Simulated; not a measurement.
# CHB (triplet): trial inputs and their diagnosis at distance B1–C2 = 1.824 Å

2 inputs are run for CHB (triplet) as typed; the log has to tell whether the result can be used and what must change.

Computed with an electronic-structure code, Gaussian basis. Level: the settings change from run to run.

12 further runs of the same task are left out: 1 for a known fault of the program, 8 that didn't finish, 3 set aside as unsound or not needed.

## Step 1: The system

The geometry derives from a PBE0/def2-TZVP stationary point (not a proven minimum). One bond is set to the value named and the two fragments are kept rigid.

3 atoms, charge 0, spin multiplicity 3.

Atoms are counted from 1 here; the program's logs count them from 0.

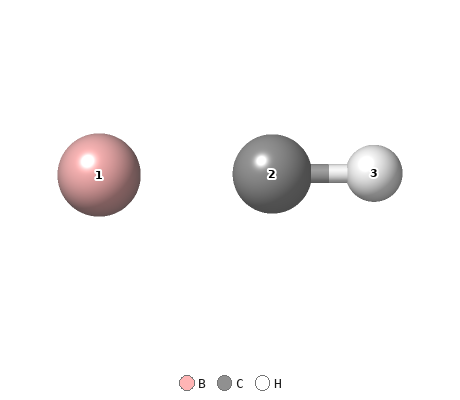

The structure; boron pink, carbon grey, hydrogen white; atoms are numbered from 1 in the order of the file.

Geometry (Å):

```xyz
3
CHB
B     0.0000    0.0000    1.5729
C     0.0000    0.0000   -0.2511
H     0.0000    0.0000   -1.3219
```

## Step 2: Input 1

Contents of in.yaml:

```yaml
crystal:
  periodic: [false, false, false]
  atoms:
    - {symbol: B, position_ang: [0.000000, 0.000000, 1.572934]}
    - {symbol: C, position_ang: [0.000000, 0.000000, -0.251066]}
    - {symbol: H, position_ang: [0.000000, 0.000000, -1.321868]}
basis:
  gaussian: {orbitals: cc-pVDZ, point_charges: [{charge: -1.00, position_ang: [4.507, 0.105, -0.840]}]}
correlation: {active_space: {window: {electrons: 4, orbitals: 4}}}
magnetization: {spin_polarized: true, initial_magnetization: 2}
```

The run is started by

```sh
$ dft run in.yaml --threads 1 --pin off --events-out ev --progress --plain --max-ram 2393MiB
```

Standard output:

```text
Error: invalid value for `correlation.active_space`: it starts from restricted Hartree–Fock orbitals; set hamiltonian.xc: hf without magnetization.spin_polarized
```

Wall time 0.03 s (1 thread of Arm Neoverse V2, shared host).

Diagnosis: The run was refused. An active space is asked on unrestricted orbitals. To mend it, drop spin_polarized: true.

## Step 3: Input 2

Contents of in.yaml:

```yaml
crystal:
  periodic: [false, false, false]
  atoms:
    - {symbol: B, position_ang: [0.000000, 0.000000, 1.572934]}
    - {symbol: C, position_ang: [0.000000, 0.000000, -0.251066]}
    - {symbol: H, position_ang: [0.000000, 0.000000, -1.321868]}
basis:
  gaussian: {orbitals: cc-pVDZ}
magnetization: {spin_polarized: true, initial_magnetization: 2}
correlation: {method: ccsdt_q_b, electrons: valence}
accuracy: high
multiplicity: 3
```

Launched as before.

Standard output:

```text
Error: YAML parse error: error: line 12 column 1: unknown field `multiplicity`, expected one of crystal, accuracy, basis, kpoints, hamiltonian, magnetization, projection, total_charge, correlation, batch, efield, external_charges, scf, relax, neb, saddle, md, ramp, phonons, dielectric, real_time, elastic, magnetic_configurations, gw, evaluate, workflow, output, checkpoint, execution
  --> <input>:12:1
   |
10 | correlation: {method: ccsdt_q_b, electrons: valence}
11 | accuracy: high
12 | multiplicity: 3
   | ^ unknown field `multiplicity`, expected one of crystal, accuracy, basis, kpoints, hamiltonian, magnetization, projection, total_charge, correlation, batch, efield, external_charges, scf, relax, neb, saddle, md, ramp, phonons, dielectric, real_time, elastic, magnetic_configurations, gw, evaluate, workflow, output, checkpoint, execution
```

Run time: 0.03 s. Hardware: 1 thread of Arm Neoverse V2, shared host.

What is wrong: The run was refused. The input holds a key that the program doesn't read here. Fix: remove it or spell it as the reference does.

## Step 4: Summary

```
input                      level    ended                                                     cause    time
    1        CASSCF(4,4)/cc-pVDZ  refused         an active space is asked on unrestricted orbitals  0.03 s
    2  CCSDT(Q)/B on UHF/cc-pVDZ  refused  the input holds a key that the program doesn't read here  0.03 s
```

2 refused.
